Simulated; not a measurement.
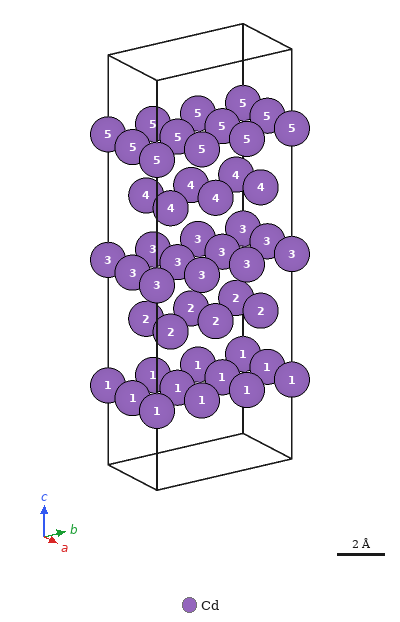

Figure 1. The input geometry (spheres-only view of the 2 × 3 repeat of the cell, with the vacuum cut short, seen slightly off an axis; atoms are numbered from 1 in the order of the input). An atom can appear more than once, as a periodic image.

# Single-point calculation of Cd

Cd (slab, 5 atoms in the cell), computed with DFT, PBE, PAW with the program's default frozen-core files, scalar-relativistic, no spin polarisation.

It belongs to a series of runs on one base structure; here: core holes in 3d of Cd, PAW files. Figures and captions count atoms from 1; the log counts them from 0 in places.

## Input
```yaml
crystal:
  lattice:
    - [3.0493773094, 0.0, 0.0]
    - [-1.5246886547, 2.6408382156, 0.0]
    - [0.0, 0.0, 27.2925]
  atoms:
    - { symbol: Cd, position: [0.0, 0.0, 0.2969910711] }
    - { symbol: Cd, position: [0.3333333333, 0.6666666667, 0.4002780781] }
    - { symbol: Cd, position: [0.0, 0.0, 0.5000000009] }
    - { symbol: Cd, position: [0.3333333333, 0.6666666667, 0.5997219219] }
    - { symbol: Cd, position: [0.0, 0.0, 0.7030089277] }
kpoints:
  mp_grid: { grid: [14, 14, 1] }
scf:
  occupations: { method: fermi_dirac, width: 0.1 }
hamiltonian:
  xc: pbe
  pseudopotentials: { kind: paw }
output:
  forces: true
  stress: true
  eigenvalues: true
  core_levels:
    shells: { Cd: ["3d"] }
    counted_from: fermi_level
    add_spin: false
```

Machine: 2 threads of Arm Neoverse V2, 24 GiB of memory available, shared host.

Launch command:
```bash
dft run input.yaml --threads 2 --pin off --max-ram 4096MiB --backend cpu --events-out ev --progress --plain --runs-dir out
```

## The program's output
```
Engine: dft, aarch64-unknown-linux-gnu
Pseudopotentials: kind: paw
Pseudopotential: Cd, paw, valence charge 20, recommended cutoff 420 eV (normal), Cd.paw
Functional definition: PBE
  parameter kappa = 0.804
  parameter beta = 0.06672455060314922
  exchange = pbe_x(kappa = kappa, mu = beta*pi^2/3)
  correlation = pbe_c(beta = beta)
Crystal: 5 atoms, lattice volume = 219.784 Å³
Basis set: ecut = 420 eV, 4279 PW (Γ), exchange–correlation on 48×48×384 points (8 copies of the dense FFT grid, shifted against one another)
Bands: 60, of which v1, the nominal top of the filled ones, is band 50 counted from 1 (49 counted from 0)
Symmetry: 12 space group operations
Space group: P-6m2 (ITA 187), of the structure as read, at distance tolerance 6.0e-5 Å
k-points: 24 of 196 (time reversal used)
Non-local potential: Cd, projectors of the file, l = 0: 3, l = 1: 2, l = 2: 2, l = 3: 1
PAW form: soft (Blöchl's): semilocal exchange-correlation on the pseudo side does not see the compensation charge
PAW one-centre angular grid: Cd, 590 points (default); XC on 64 Gauss nodes
Initial density: superposition of atomic densities (neutral atoms: chi_scale 0, normalization atom), corrected by the library's trained network
Initial wavefunctions: pseudopotential atomic-orbital guess
Functional: x = pbe(κ = 0.804, μ = 0.2195149727645171), c = pbe(β = 0.06672455060314922)
SCF iter   1: F=—  HF=-41272.063122 eV  |F-HF|=—  |Δ(HF+E_count)|=         —  Δρ=1.10e-3  dr2=1.04e-2  ethr=1.77e-3  ⟨swp⟩=9.0  Hψ=5936  notcnv=0  defer=27
preconditioner: auto → LDOS  [metal: Δε(μ)=0.137 eV  Ē_g=12.060 eV  σ=0.100 eV  W_gap=0.33  n_scr=38 (ndim 8)  ℏωp=19.4 eV  f_vac=0.471  D(μ)=1.56/eV (n_scr^D=8)  β→1.0]
SCF iter   2: F=—  HF=-41272.060883 eV  |F-HF|=—  |Δ(HF+E_count)|=   2.24e-3  Δρ=9.70e-4  dr2=1.71e-3  ethr=1.04e-5  ⟨swp⟩=2.5  Hψ=3082  notcnv=0  defer=42
SCF iter   3: F=—  HF=-41272.060583 eV  |F-HF|=—  |Δ(HF+E_count)|=   3.00e-4  Δρ=6.57e-4  dr2=8.65e-4  ethr=1.71e-6  ⟨swp⟩=2.0  Hψ=2599  notcnv=0  defer=42
SCF iter   4: F=—  HF=-41272.060385 eV  |F-HF|=—  |Δ(HF+E_count)|=   1.98e-4  Δρ=2.25e-4  dr2=1.17e-4  ethr=8.65e-7  ⟨swp⟩=2.0  Hψ=1898  notcnv=0  defer=42
SCF iter   5: F=—  HF=-41272.060366 eV  |F-HF|=—  |Δ(HF+E_count)|=   1.96e-5  Δρ=6.60e-5  dr2=8.12e-6  ethr=1.17e-7  ⟨swp⟩=2.0  Hψ=1999  notcnv=0  defer=42
SCF iter   6: F=—  HF=-41272.060581 eV  |F-HF|=—  |Δ(HF+E_count)|=   2.15e-4  Δρ=1.29e-5  dr2=5.17e-7  ethr=8.12e-9  ⟨swp⟩=2.0  Hψ=2304  notcnv=0  defer=42
SCF iter   7: F=-41272.060581 eV  HF=-41272.060581 eV  |F-HF|=2.84e-8  |Δ(HF+E_count)|=   1.48e-8  Δρ=2.93e-6  dr2=4.54e-8  ethr=1.00e-10  ⟨swp⟩=12.7  Hψ=6752  notcnv=0
SCF 1 converged in 7 iterations: F = -41272.060581 eV  dr2 = 4.54e-8
  greatest PAW one-centre occupation: 1.000 electrons in one spin orbital (limit 2), on the Cd atom at site 2 (counted from 0), in its partial waves of l = 0
── core hole 1/3: 3d of Cd 0 ──
── 3d of Cd 0: 404.491 eV over the cell without the hole, in 9 iterations ──
── core hole 2/3: 3d of Cd 1 ──
── 3d of Cd 1: 404.577 eV over the cell without the hole, in 9 iterations ──
── core hole 3/3: 3d of Cd 2 ──
── 3d of Cd 2: 404.601 eV over the cell without the hole, in 9 iterations ──
SCF converged after 7 iterations
Free energy (F): -41272.060581 eV
Harris-Foulkes:  -41272.060581 eV  (|F-HF|=2.84e-8)
Internal energy: -41272.009341 eV  (E = F + TS)
E sigma→0 (E₀):  -41272.034961 eV
Entropy (-TS):   -0.051240 eV (-10.248 meV/atom)
Fermi energy:    5.335797 eV
--- Per-component energies (eV) ---
  E_band       = -2900.747386
  E_kinetic    = 2522.413033
  E_local      = -143985.214634  (includes V_loc(G=0)·N_el)
  E_nonlocal   = 160.294202
  E_hartree    = 71101.455647
  E_xc         = -884.473181
  E_vxc        = -1109.202248  (∫ρ·V_xc dr)
  E_paw        = -20410.459391  (= ΣΔE_a)
  E_vpaw       = -2691.952910  (= ΣTr[D̂ρ^β])
  E_aug_tail   = 0.000068  (compensation charges beyond the density's cutoff)
  E_ewald      = 50223.974916
  E_smearing   = -0.051240  (= −TS)
  E_closure    = 0.000000  (closes the sum)
  Σ components = -41272.060581   (vs F -41272.060581, Δ=0.00e0)
--- Forces (eV/Å), atoms counted from 1 ---
  atom   1  Cd    -0.00000000     0.00000000    -0.00015776
  atom   2  Cd    -0.00000000    -0.00000000    -0.00256697
  atom   3  Cd     0.00000000     0.00000000     0.00000000
  atom   4  Cd    -0.00000000    -0.00000000     0.00256697
  atom   5  Cd    -0.00000000     0.00000000     0.00015776
  max |Σ_I F_I| component: 5.55e-17 eV/Å
--- Stress (GPa, compression-positive) ---
       -0.286744      -0.000000       0.000000
       -0.000000      -0.286744       0.000000
        0.000000       0.000000       0.011112
  P = ⅓ Tr σ = -0.1875 GPa (-1.875 kbar)
--- Band table (eV; the first three rows and the last of 24) ---
  k-point 0: bands = ["-97.7467", "-97.7466", "-97.7387", "-97.6530", "-97.6530", "-58.8034", "-58.7979", "-58.7857", "-58.7760", "-58.7760", "-58.7758", "-58.7758", "-58.7668", "-58.7668", "-58.7161", "-58.7161", "-58.6765", "-58.6765", "-58.6765", "-58.6765", "-4.3814", "-4.2859", "-4.1818", "-4.1208", "-4.0926", "-3.8539", "-3.8539", "-3.8464", "-3.8464", "-3.8105", "-3.8105", "-3.7212", "-3.7212", "-3.7195", "-3.7195", "-3.4004", "-3.4004", "-3.3004", "-3.3004", "-3.2053", "-3.2053", "-3.2049", "-3.1526", "-3.1526", "-3.1331", "-3.1331", "-2.4986", "-1.5304", "-0.2687", "1.4792", "3.3092", "5.5030", "7.4591", "8.6267", "9.3373", "9.6187", "11.1864", "11.3542", "13.5003", "13.8695"]
  k-point 1: bands = ["-97.7465", "-97.7465", "-97.7386", "-97.6529", "-97.6529", "-58.8031", "-58.7977", "-58.7857", "-58.7779", "-58.7776", "-58.7765", "-58.7763", "-58.7687", "-58.7673", "-58.7159", "-58.7159", "-58.6783", "-58.6783", "-58.6769", "-58.6769", "-4.3374", "-4.2419", "-4.1388", "-4.0791", "-4.0572", "-3.8684", "-3.8636", "-3.8264", "-3.8135", "-3.8073", "-3.7714", "-3.7377", "-3.7356", "-3.6819", "-3.6798", "-3.4395", "-3.4139", "-3.3677", "-3.3092", "-3.2655", "-3.2144", "-3.2107", "-3.1892", "-3.1556", "-3.1325", "-3.0596", "-2.3632", "-1.4000", "-0.1451", "1.5808", "3.4740", "5.6249", "7.5713", "8.7367", "9.4512", "9.7275", "11.2999", "11.4648", "13.6170", "13.9780"]
  k-point 2: bands = ["-97.7461", "-97.7461", "-97.7382", "-97.6525", "-97.6525", "-58.8020", "-58.7972", "-58.7862", "-58.7832", "-58.7823", "-58.7779", "-58.7777", "-58.7739", "-58.7687", "-58.7154", "-58.7154", "-58.6836", "-58.6836", "-58.6783", "-58.6783", "-4.2463", "-4.1550", "-4.0580", "-3.9983", "-3.9955", "-3.9053", "-3.8960", "-3.8473", "-3.7647", "-3.7517", "-3.6998", "-3.6981", "-3.6608", "-3.5731", "-3.5678", "-3.5363", "-3.4684", "-3.4452", "-3.3948", "-3.3342", "-3.3310", "-3.3133", "-3.2257", "-3.1645", "-3.1320", "-2.6919", "-1.9841", "-1.0246", "0.2151", "1.8864", "3.9509", "5.9886", "7.9055", "9.0658", "9.7908", "10.0529", "11.6352", "11.7942", "13.9602", "14.2915"]
  k-point 23: bands = ["-97.7435", "-97.7435", "-97.7357", "-97.6499", "-97.6499", "-58.8062", "-58.8058", "-58.8004", "-58.8004", "-58.7987", "-58.7933", "-58.7931", "-58.7888", "-58.7857", "-58.7119", "-58.7119", "-58.7062", "-58.7062", "-58.7005", "-58.7005", "-4.1357", "-4.0511", "-4.0069", "-3.9582", "-3.8843", "-3.8634", "-3.8372", "-3.8281", "-3.7424", "-3.7132", "-3.6696", "-3.6452", "-3.6253", "-3.6069", "-3.5096", "-3.5072", "-3.4774", "-3.4189", "-3.4010", "-3.3308", "-3.2431", "-3.2105", "-3.1779", "-3.1395", "-3.1378", "4.7119", "4.9041", "5.2602", "5.5489", "6.0620", "6.4340", "6.5864", "7.1406", "7.2372", "7.4602", "8.0223", "8.5533", "8.7618", "9.0661", "10.3420"]
--- Core levels from the Fermi level (as output.core_levels.counted_from types it; a hole's nearest image at 3.0 Å) ---
  the holes have no spin, as output.core_levels.add_spin types it
  atom         alike  shell      binding/eV   shift/eV difference/eV images/eV   SCF
  Cd 0             2     3d         404.491     +0.000       404.491         –     9
  Cd 1             2     3d         404.577     +0.086       404.577         –     9
  Cd 2             1     3d         404.601     +0.110       404.601         –     9
  the dataset of Cd with a 3d hole: scattering error 0.004 eV; free atom: scalar-relativistic, large and small components
  the two lines of Cd's 3d: 3d3/2 +4.046 eV and 3d5/2 -2.697 eV off its levels, 2 : 3 in strength
```

## Key numbers

```csv
quantity,value
outcome,converged
electrons treated,100
free energy,−41272.0606 eV
Fermi energy,5.336 eV
largest force (length of the vector),0.003 eV/Å
wall time,60 s (CPU time 2 min)
peak memory,0.61 GiB
```
